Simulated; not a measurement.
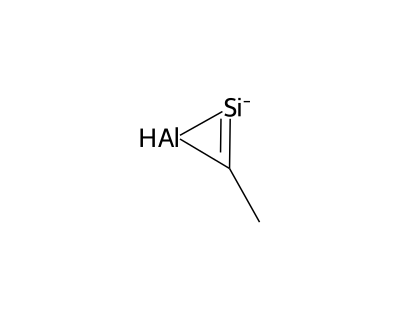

The picture comes from a calculation with the program.

2D structure. Charge −1, singlet.

Q: Give its SMILES.

A: C[C]1=[Si-][AlH]1

Q: What is the molecular formula?

A: C2H4AlSi, charge -1.

Q: An optimisation with PBE0-D4/def2-TZVPD gave a structure of which point group?

A: Cs.

The PBE0-D4/def2-TZVPD relaxation behind this (8 atoms in its input) took 73 s (wall time) on 2 threads of Arm Neoverse V2. The host was shared, so the time is rough. The program was a development build.
